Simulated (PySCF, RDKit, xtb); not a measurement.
# BeBHS: from the formula to a structure

Given the formula BeBHS and nothing else, which arrangement of the atoms is the most stable in the gas at 298.15 K, and what are its properties?

The funnel: GFN2-xTB relaxations, single points with a density functional, relaxations at B3LYP/6-31G*, harmonic vibrations (at GFN2-xTB), and a last energy at a higher level. All values are calculated.

2 further runs of the same task are left out: 1 that didn't finish, 1 set aside as unsound or not needed.

**1. Drawing up candidates**

All bonding patterns within simple valence rules are listed by program: one Lewis structure each, at most two rings and one unusual centre or charged pair. O–O, O–halogen and N–halogen bonds and N–N–N chains are not drawn. That gives 7 candidates.

```tsv
label	SMILES	spin
c067	[BeH-]1[B]=[S+]1	singlet
c134	[BeH][S]#B	singlet
c162	[B][Be][SH]	singlet
c197	[B][Be][SH]	triplet
c213	[Be]1[B]=[SH]1	singlet
c782	[Be]1[BH][S]1	singlet
c940	[BeH][B]=S	singlet
```

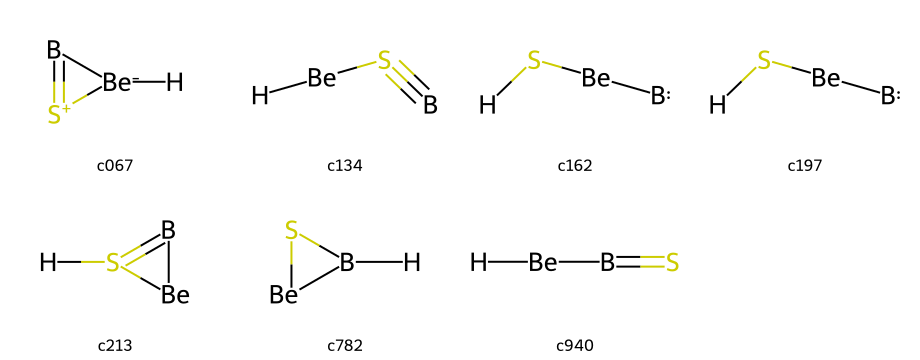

Structural formulas of the candidates.

Candidates are built by distance geometry, with a force field where one applies, in up to four conformers (letters a to d). 16 starts with atoms placed at random are added, to find patterns that the rules miss.

**2. Cheap relaxation of all starts**

All 25 starts are relaxed the same way. One of them, c507 (atoms placed at random), in full:

start.xyz

```xyz
4
c507
B      1.009660     0.286060     1.427710
Be    -0.388160    -0.753850    -0.028570
S     -0.557400     0.403140    -1.438540
H      0.502990     1.375270     0.699710
```

Command:

```console
xtb start.xyz --gfn 2 --opt
```

The program printed, shortened:

```text
* xtb version 6.7.1
[...]
          :  # basis functions                  19          :
[...]
          :  # electrons                        12          :
[...]
          :  Hamiltonian                  GFN2-xTB          :
[...]
          :  net charge                          0          :
          :  unpaired electrons                  0          :
[...]
   *** convergence criteria satisfied after 61 iterations ***
[...]
   *** GEOMETRY OPTIMIZATION CONVERGED AFTER 16 ITERATIONS ***
[...]
   *** convergence criteria satisfied after 3 iterations ***
[...]
         ::                     SUMMARY                     ::
         :::::::::::::::::::::::::::::::::::::::::::::::::::::
         :: total energy              -5.632935400701 Eh    ::
         :: gradient norm              0.000346538115 Eh/a0 ::
         :: HOMO-LUMO gap              2.328771016435 eV    ::
         ::.................................................::
         :: SCC energy                -5.676443350467 Eh    ::
         :: -> isotropic ES           -0.008841619361 Eh    ::
         :: -> anisotropic ES         -0.002259923022 Eh    ::
         :: -> anisotropic XC         -0.017088587373 Eh    ::
         :: -> dispersion             -0.001364868649 Eh    ::
         :: repulsion energy           0.043507949767 Eh    ::
         :: add. restraining           0.000000000000 Eh    ::
         :: total charge               0.000000000000 e     ::
         :::::::::::::::::::::::::::::::::::::::::::::::::::::
[...]
         6        2.0000           -0.3392782              -9.2322 (HOMO)
         7                         -0.2536974              -6.9035 (LUMO)
[...]
     #   Z          covCN         q      C6AA      α(0)
     1   5 B        2.749     0.145    19.147     7.324
     2   4 Be       1.746     0.481    14.172     8.753
     3  16 S        1.736    -0.527   164.888    21.614
     4   1 H        0.940    -0.099     5.534     3.678
[...]
     #   Z sym  total        # sym  WBO       # sym  WBO       # sym  WBO
 ---------------------------------------------------------------------------
     1   5 B    3.373 --     3 S    1.331     2 Be   1.070     4 H    0.972
     2   4 Be   1.891 --     1 B    1.070     3 S    0.808
     3  16 S    2.144 --     1 B    1.331     2 Be   0.808
     4   1 H    0.990 --     1 B    0.972
 ---------------------------------------------------------------------------
[...]
molecular dipole:
                 x           y           z       tot (Debye)
 q only:        0.128      -1.564       1.183
   full:       -0.216      -1.841       0.453       4.849
molecular quadrupole (traceless):
[...]
          | TOTAL ENERGY               -5.632935400701 Eh   |
          | GRADIENT NORM               0.000346538115 Eh/α |
          | HOMO-LUMO GAP               2.328771016435 eV   |
           -------------------------------------------------
[...]
```

**3. What the search left**

25 of the 25 relaxations converged; the search merged 16 into others by its test of bonds and energy. 9 distinct structures remain:

```tsv
label	start	SMILES after	spin	energy (kcal/mol)	note
c518	random and drawn	[BeH][B]=S	singlet	0.0	
c619	random	[BeH][B]=S	singlet	0.1	
c940a	drawn	[BeH][B]=S	singlet	0.7	
c225	random and drawn	[Be]1[BH][S]1	singlet	20.6	
c134a	drawn	[BeH][S]#B	singlet	41.4	
c213a	drawn	[Be][B][SH] ‡	singlet	92.8	bonds changed
c161	random	[Be][B][SH] ‡	singlet	95.3	
c162a	drawn	[B][Be][SH]	singlet	112.5	
c197b	drawn	[B][Be][SH]	triplet	119.5
```

‡ marks the bonded skeleton alone, with all bonds drawn single: no Lewis structure was assigned that passes a check against the bond lengths.

GFN2-xTB has no spin polarisation, so it can't rank spin states and is rough for open shells.

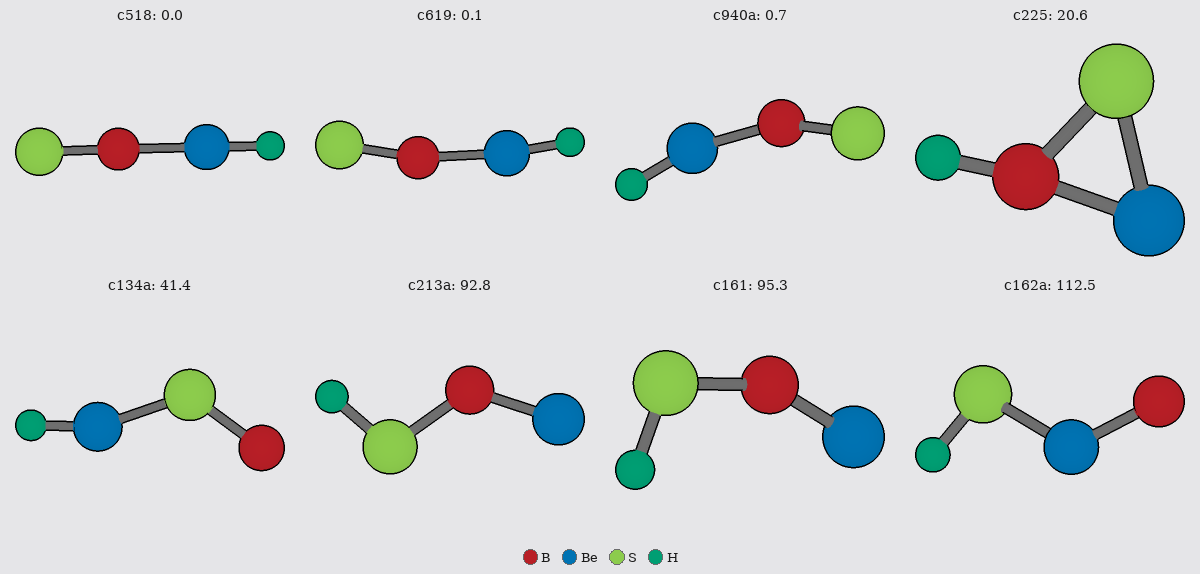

The 8 lowest minima that did not fall apart, with their GFN2-xTB energies in kcal/mol.

**4. Second filter: single points**

A choice of the minima (the low ones first, few conformers of a pattern, up to a cap) and the lowest that fell apart get a single point at r2SCAN-D4/def2-SVP on the tight-binding geometry, and one at HF/STO-3G for comparison. Some singlets are also tried as triplets at the same geometry (label ending in t). Within 25 kcal/mol but not screened, among others: c940a. The first, c518:

run.py

```python
from pyscf import gto, dft

mol = gto.Mole()
mol.atom = [
    ('B', (-1.154603, -0.206575, 0.173287)),
    ('Be', (0.549031, -0.633719, -0.211221)),
    ('S', (-2.685673, 0.168693, 0.499681)),
    ('H', (1.771954, -0.947290, -0.486866)),
]
mol.basis = 'def2-svp'
mol.max_memory = 3720
mol.spin = 0
mol.verbose = 3
mol.build()

mf = dft.RKS(mol, xc='r2scan')
mf = mf.density_fit(auxbasis='def2-universal-jkfit')
mf.grids.level = 3
mf.max_cycle = 100
mf.disp = 'd4'
mf.conv_tol = 1e-09
mf.kernel()
if not mf.converged:
    mf = mf.newton().run(mf.mo_coeff, mf.mo_occ)

e_tot = mf.e_tot
print('Final energy', e_tot)
```

Command:

```console
OMP_NUM_THREADS=2 python run.py
```

The program printed:

```text
converged SCF energy = -438.164792598591
Final energy -438.16479259859096
```

Wall time 2.9 s (2 threads of Intel Xeon at 2.70GHz, shared host); peak memory 0.23 GiB.

Relative energies in kcal/mol, each column from its lowest structure that stays in one piece:

```tsv
label	SMILES	spin	GFN2-xTB	HF/STO-3G	r2SCAN-D4/def2-SVP
c518	[BeH][B]=S	singlet	0.0	0.0	0.0
c619	[BeH][B]=S	singlet	0.1	1.1	0.9
c225	[Be]1[BH][S]1	singlet	20.6	16.8	22.0
c225t	[Be]1[BH][S]1	triplet	–	–	48.7
c134a	[BeH][S]#B	singlet	41.4	40.1	48.8
c518t	[BeH][B]=S	triplet	–	–	89.3
```

**5. Third filter: density-functional geometries**

3 candidates are relaxed at B3LYP/6-31G* (chosen among the lowest in one piece). The first, c518:

start.xyz

```xyz
4

B     -1.154603    -0.206575     0.173287
Be     0.549031    -0.633719    -0.211221
S     -2.685673     0.168693     0.499681
H      1.771954    -0.947290    -0.486866
```

input.py

```python
# [BeH][B]=S
from pyscf import gto, dft
from pyscf.geomopt.geometric_solver import kernel as optimise

mol = gto.M(
    atom='start.xyz',
    verbose=3,
    max_memory=3720,
    spin=0,
    basis='6-31g*',
    charge=0,
)

calc0 = dft.RKS(mol, xc='b3lyp')
calc0 = calc0.density_fit(auxbasis='def2-universal-jkfit')
calc0.conv_tol = 1e-09
calc0.max_cycle = 100
calc0.grids.level = 3
converged, mol_eq = optimise(calc0, maxsteps=120, convergence_set='GAU')
print('converged:', converged)
print(mol_eq.tostring())

calc0.reset(mol_eq)
mol = mol_eq
calc0.kernel()
if not calc0.converged:
    calc0 = calc0.newton().run(calc0.mo_coeff, calc0.mo_occ)
e_tot = calc0.e_tot
print(f'total energy: {e_tot:.8f} hartree')
```

Command:

```console
OMP_NUM_THREADS=2 python input.py
```

The program printed:

```text
#|     Arguments passed to driver run_optimizer():      |#
convergence_set           GAU
maxiter                   120
----------------------------------------------------------
Custom engine selected.
Bonds will be generated from interatomic distances less than 1.20 times sum of covalent radii
12 internal coordinates being used (instead of 12 Cartesians)
Internal coordinate system (atoms numbered from 1):
Distance 1-2
Distance 1-3
Distance 2-4
LinearAngleX 2-1-3
LinearAngleY 2-1-3
LinearAngleX 1-2-4
LinearAngleY 1-2-4
Translation-X 1-4
Translation-Y 1-4
Translation-Z 1-4
Rotation-A 1-4
Rotation-B 1-4
Rotation-C 1-4
> ===== Optimization Info: ====
> Job type: Energy minimization
> Maximum number of optimization cycles: 120
> Initial / maximum trust radius (Angstrom): 0.100 / 0.300
> Convergence Criteria:
> Will converge when all 5 criteria are reached:
>  |Delta-E| < 1.00e-06
>  RMS-Grad  < 3.00e-04
>  Max-Grad  < 4.50e-04
>  RMS-Disp  < 1.20e-03
>  Max-Disp  < 1.80e-03
> === End Optimization Info ===

Geometry optimization cycle 1
Cartesian coordinates (Angstrom)
 Atom        New coordinates             dX        dY        dZ
   B  -1.154603  -0.206575   0.173287    0.000000  0.000000  0.000000
  Be   0.549031  -0.633719  -0.211221    0.000000  0.000000  0.000000
   S  -2.685673   0.168693   0.499681    0.000000  0.000000  0.000000
   H   1.771954  -0.947290  -0.486866    0.000000  0.000000  0.000000

WARN: Mole.unit (angstrom) is changed to Bohr

converged SCF energy = -438.388835609262
--------------- DFRKS_Scanner gradients ---------------
         x                y                z
0 B     0.0011490622    -0.0002491275     0.0000768038
1 Be     0.0010360412    -0.0002220526    -0.0005118261
2 S     0.0081620861    -0.0020830089    -0.0019437406
3 H    -0.0103387972     0.0025540781     0.0023826980
----------------------------------------------
cycle 1: E = -438.388835609  dE = -438.389  norm(grad) = 0.0140214
Step    0 : Gradient = 7.011e-03/1.091e-02 (rms/max) Energy = -438.3888356093
Hessian Eigenvalues: 5.00000e-02 5.00000e-02 5.00000e-02 ... 2.49436e-01 2.50000e-01 4.93639e-01

Geometry optimization cycle 2
Cartesian coordinates (Angstrom)
 Atom        New coordinates             dX        dY        dZ
   B  -1.177684  -0.201617   0.176800   -0.023081  0.004958  0.003513
  Be   0.561280  -0.637706  -0.213720    0.012249 -0.003987 -0.002499
   S  -2.716726   0.177297   0.507280   -0.031053  0.008604  0.007599
   H   1.813483  -0.956860  -0.495646    0.041529 -0.009570 -0.008780
converged SCF energy = -438.389569482864
--------------- DFRKS_Scanner gradients ---------------
         x                y                z
0 B    -0.0007285060     0.0002612843     0.0004766442
1 Be     0.0008845331    -0.0001693230    -0.0003806974
2 S     0.0005389836    -0.0002019976    -0.0002703957
3 H    -0.0006871076     0.0001097678     0.0001769030
----------------------------------------------
cycle 2: E = -438.389569483  dE = -0.000733874  norm(grad) = 0.00164379
Step    1 : Displace = 3.054e-02/4.359e-02 (rms/max) Trust = 1.000e-01 (=) Grad = 8.219e-04/9.778e-04 (rms/max) E (change) = -438.3895694829 (-7.339e-04) Quality = 1.004
Hessian Eigenvalues: 4.99997e-02 5.00000e-02 5.00000e-02 ... 2.49433e-01 2.50012e-01 4.87992e-01

Geometry optimization cycle 3
Cartesian coordinates (Angstrom)
 Atom        New coordinates             dX        dY        dZ
   B  -1.178140  -0.202217   0.175533   -0.000456 -0.000600 -0.001267
  Be   0.560321  -0.638198  -0.213479   -0.000959 -0.000492  0.000240
   S  -2.717143   0.178103   0.508014   -0.000417  0.000806  0.000734
   H   1.814971  -0.956562  -0.495460    0.001488  0.000298  0.000186
converged SCF energy = -438.389572691281
--------------- DFRKS_Scanner gradients ---------------
         x                y                z
0 B     0.0000383251     0.0000629525     0.0002300474
1 Be     0.0000506313     0.0000194754    -0.0001344881
2 S    -0.0000323252    -0.0000496369    -0.0001118172
3 H    -0.0000487426    -0.0000334179     0.0000178519
----------------------------------------------
cycle 3: E = -438.389572691  dE = -3.20842e-06  norm(grad) = 0.000314971
Step    2 : Displace = 1.316e-03/1.585e-03 (rms/max) Trust = 1.414e-01 (+) Grad = 1.575e-04/2.416e-04 (rms/max) E (change) = -438.3895726913 (-3.208e-06) Quality = 1.200
Hessian Eigenvalues: 4.99013e-02 5.00000e-02 5.00000e-02 ... 2.48154e-01 2.50067e-01 5.15048e-01

Geometry optimization cycle 4
Cartesian coordinates (Angstrom)
 Atom        New coordinates             dX        dY        dZ
   B  -1.178729  -0.202884   0.174108   -0.000589 -0.000667 -0.001425
  Be   0.559835  -0.638863  -0.213449   -0.000486 -0.000665  0.000030
   S  -2.717030   0.178887   0.508727    0.000113  0.000784  0.000713
   H   1.815454  -0.955979  -0.494881    0.000482  0.000583  0.000579
converged SCF energy = -438.389573513466
--------------- DFRKS_Scanner gradients ---------------
         x                y                z
0 B     0.0001680264     0.0000174304     0.0001174666
1 Be    -0.0001429946     0.0000475759    -0.0000339875
2 S    -0.0001185917    -0.0000142051    -0.0000541327
3 H     0.0001014223    -0.0000518546    -0.0000286669
----------------------------------------------
cycle 4: E = -438.389573513  dE = -8.22185e-07  norm(grad) = 0.00031176
Step    3 : Displace = 1.150e-03/1.589e-03 (rms/max) Trust = 2.000e-01 (+) Grad = 1.559e-04/2.058e-04 (rms/max) E (change) = -438.3895735135 (-8.222e-07) Quality = 1.477
Hessian Eigenvalues: 4.99013e-02 5.00000e-02 5.00000e-02 ... 2.48154e-01 2.50067e-01 5.15048e-01
Converged! =D

converged: True
B          -1.17872876       -0.20288444        0.17410776
Be          0.55983479       -0.63886305       -0.21344896
S          -2.71702990        0.17888719        0.50872731
H           1.81545361       -0.95597855       -0.49488132
converged SCF energy = -438.389573513471
total energy: -438.38957351 hartree
```

It took 8.7 s on 2 threads of Intel Xeon at 2.70GHz, shared host; peak memory 0.46 GiB.

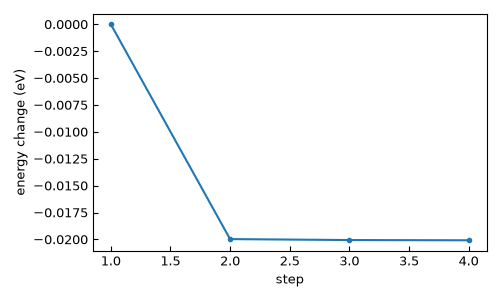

Energy along the run, all evaluated steps.

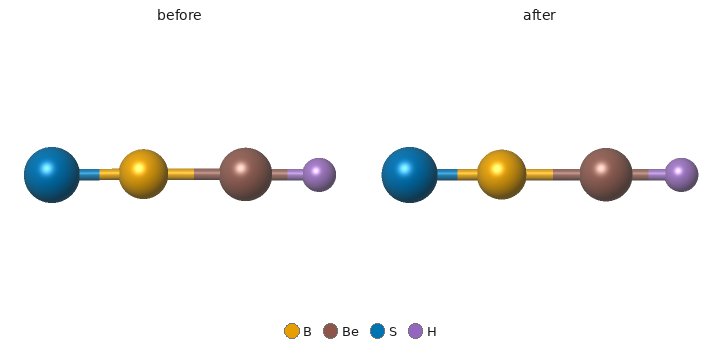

Before and after, at one scale.

After the run. Bond lengths: B1–Be2 1.834 Å, B1–S3 1.620 Å, Be2–H4 1.325 Å. Angles: Be2–B1–S3 179.7°, B1–Be2–H4 179.9°.

**6. After refinement**

```tsv
label	spin	r2SCAN-D4/def2-SVP (kcal/mol)	B3LYP/6-31G*, relaxed (kcal/mol)	time	note
c619	singlet	0.9	0.0	14 s	same minimum as c518
c518	singlet	0.0	0.0	8.7 s	
c225	singlet	22.0	21.9	16 s
```

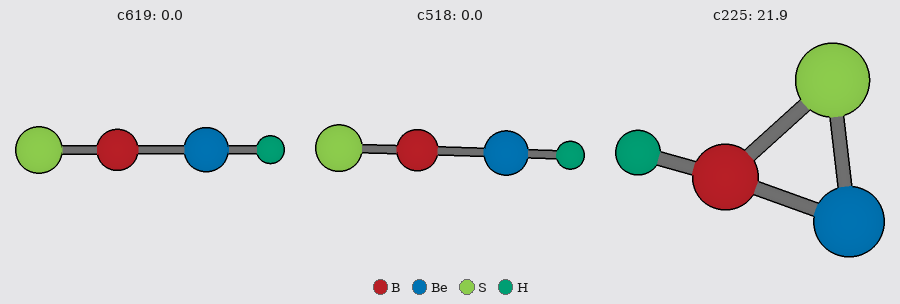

The relaxed structures, with energies at B3LYP/6-31G* in kcal/mol.

**7. Vibrations and thermal terms**

The lowest few go on as finalists. In this search the thermal terms come from GFN2-xTB at its own nearest minimum. The first, c518:

start.xyz

```xyz
4
c518
B     -1.178729    -0.202884     0.174108
Be     0.559835    -0.638863    -0.213449
S     -2.717030     0.178887     0.508727
H      1.815454    -0.955979    -0.494881
```

Command:

```console
xtb start.xyz --gfn 2 --ohess tight
```

The program printed, shortened:

```text
* xtb version 6.7.1
[...]
          :  # basis functions                  19          :
[...]
          :  # electrons                        12          :
[...]
          :  Hamiltonian                  GFN2-xTB          :
[...]
          :  net charge                          0          :
          :  unpaired electrons                  0          :
[...]
   *** convergence criteria satisfied after 28 iterations ***
[...]
   *** GEOMETRY OPTIMIZATION CONVERGED AFTER 4 ITERATIONS ***
[...]
   *** convergence criteria satisfied after 3 iterations ***
[...]
         ::                     SUMMARY                     ::
         :::::::::::::::::::::::::::::::::::::::::::::::::::::
         :: total energy              -5.665701617757 Eh    ::
         :: gradient norm              0.000213584339 Eh/a0 ::
         :: HOMO-LUMO gap              3.447438680644 eV    ::
         ::.................................................::
         :: SCC energy                -5.717900145676 Eh    ::
         :: -> isotropic ES           -0.017052874588 Eh    ::
         :: -> anisotropic ES          0.006398558369 Eh    ::
         :: -> anisotropic XC         -0.012548317035 Eh    ::
         :: -> dispersion             -0.001562152535 Eh    ::
         :: repulsion energy           0.052198527919 Eh    ::
         :: add. restraining           0.000000000000 Eh    ::
         :: total charge               0.000000000000 e     ::
         :::::::::::::::::::::::::::::::::::::::::::::::::::::
[...]
         6        2.0000           -0.3832102             -10.4277 (HOMO)
         7                         -0.2565192              -6.9802 (LUMO)
[...]
     #   Z          covCN         q      C6AA      α(0)
     1   5 B        1.805     0.135    40.036    13.330
     2   4 Be       1.787     0.425    14.621     8.868
     3  16 S        0.904    -0.303   152.118    20.861
     4   1 H        0.885    -0.257    16.398     6.338
[...]
molecular dipole:
                 x           y           z       tot (Debye)
 q only:        0.821      -0.203      -0.178
   full:        0.836      -0.207      -0.181       2.237
molecular quadrupole (traceless):
[...]
          | TOTAL ENERGY               -5.665701617755 Eh   |
          | TOTAL ENTHALPY             -5.649003775481 Eh   |
          | TOTAL FREE ENERGY          -5.679220955649 Eh   |
          | GRADIENT NORM               0.000213707967 Eh/α |
[...]
```

**8. Thermal terms of the finalists**

As xtb prints them, at 298.15 K, with its own treatment of low modes:

```tsv
label	SMILES	spin	lowest mode (cm⁻¹)	zero-point (kcal/mol)	G − E (kcal/mol)
c518	[BeH][B]=S	singlet	95	6.9	-8.5
c225	[Be]1[BH][S]1	singlet	574	9.1	-6.5
```

**9. Last filter: a higher level**

Each finalist gets a single point at CCSD(T)/def2-TZVPP.

c518, CCSD(T)/def2-TZVPP:

run.py

```python
from pyscf import gto, cc

mol = gto.M(
    atom=[
    ('B', (-1.178729, -0.202884, 0.174108)),
    ('Be', (0.559835, -0.638863, -0.213449)),
    ('S', (-2.717030, 0.178887, 0.508727)),
    ('H', (1.815454, -0.955979, -0.494881)),
],
    verbose=3,
    basis='def2-tzvpp',
    spin=0,
    max_memory=3720,
)

myscf = mol.RHF()
myscf.conv_tol = 1e-09
myscf.max_cycle = 100
myscf.kernel()
if not myscf.converged:
    myscf = myscf.newton().run(myscf.mo_coeff, myscf.mo_occ)

mycc = cc.CCSD(myscf, frozen=6)
mycc.kernel()
e_t = mycc.ccsd_t()
etot = mycc.e_tot + e_t
print(f'total energy: {etot:.8f} hartree')
```

Command:

```console
OMP_NUM_THREADS=2 python run.py
```

The program printed:

```text
converged SCF energy = -437.458333104012
E(CCSD) = -437.8144557832341  E_corr = -0.3561226792221169
CCSD(T) correction = -0.0183203842688058
total energy: -437.83277617 hartree
```

It took 21 s on 2 threads of Intel Xeon at 2.70GHz, shared host; peak memory 0.71 GiB.

**10. c225 at CCSD(T)/def2-TZVPP**

job.py

```python
from pyscf import gto, cc

mol = gto.Mole()
mol.atom = [
    ('B', (-0.246759, 0.436289, 0.347669)),
    ('Be', (1.042219, -0.568410, -0.185641)),
    ('S', (1.514798, 1.108105, 0.464738)),
    ('H', (-1.191421, 1.065621, 0.694423)),
]
mol.max_memory = 3720
mol.basis = 'def2-tzvpp'
mol.verbose = 3
mol.charge = 0
mol.spin = 0
mol.build()

hf = mol.RHF()
hf.conv_tol = 1e-09
hf.max_cycle = 100
hf.kernel()
if not hf.converged:
    hf = hf.newton().run(hf.mo_coeff, hf.mo_occ)

mycc = cc.CCSD(hf, frozen=6)
mycc.kernel()
e_t = mycc.ccsd_t()
etot = mycc.e_tot + e_t
print(f'total energy: {etot:.8f} hartree')
```

Command:

```console
OMP_NUM_THREADS=2 python job.py
```

The program printed:

```text
converged SCF energy = -437.414233048231
E(CCSD) = -437.7759941291113  E_corr = -0.3617610808804206
CCSD(T) correction = -0.0187071834448082
total energy: -437.79470131 hartree
```

Run time: 19 s. Hardware: 2 threads of Intel Xeon at 2.70GHz, shared host; peak memory 0.71 GiB.

**11. Putting it together**

Energies in kcal/mol from c518; G adds the thermal terms to the CCSD(T)/def2-TZVPP energy. The columns left of the relaxed level are at the tight-binding geometries.

```tsv
label	SMILES	spin	GFN2-xTB	HF/STO-3G	r2SCAN-D4/def2-SVP	B3LYP/6-31G*	HF/def2-TZVPP	MP2/def2-TZVPP	CCSD(T)/def2-TZVPP	G	share at equilibrium	T1
c518	[BeH][B]=S	singlet	0.0	0.0	0.0	0.0	0.0	0.0	0.0	0.0	100.0 %	0.018
c225	[Be]1[BH][S]1	singlet	20.6	16.8	22.0	21.9	27.7	23.0	23.9	25.9	< 0.1 %	0.019
```

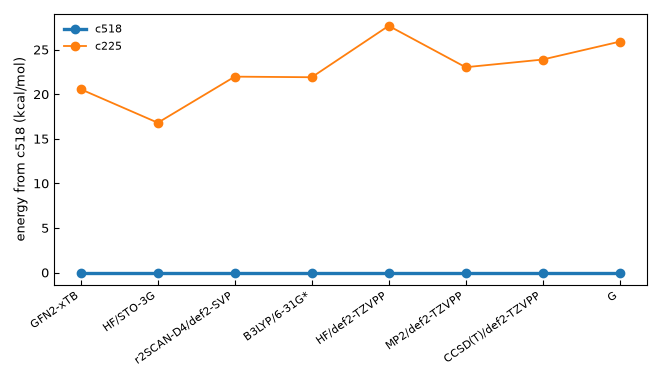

The finalists at each level, measured from c518.

Lowest found: c518, `[BeH][B]=S`, a singlet. Bond lengths: B1–Be2 1.834 Å, B1–S3 1.620 Å, Be2–H4 1.325 Å. Angles: Be2–B1–S3 179.7°, B1–Be2–H4 179.9°.

```xyz
4

B    -1.1787   -0.2029    0.1741
Be    0.5598   -0.6389   -0.2134
S    -2.7170    0.1789    0.5087
H     1.8155   -0.9560   -0.4949
```

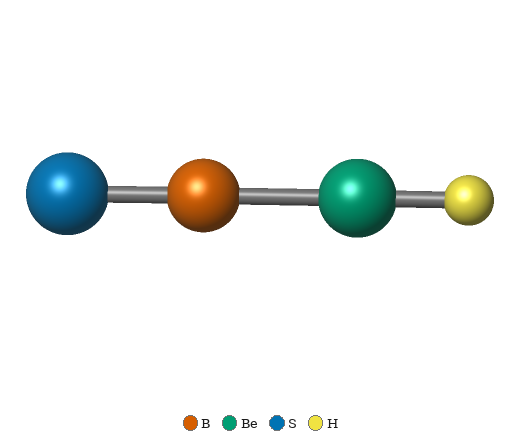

The lowest structure found, seen from a chosen angle (boron orange, beryllium teal, sulfur blue, hydrogen yellow).

[end of part 1 of 2]
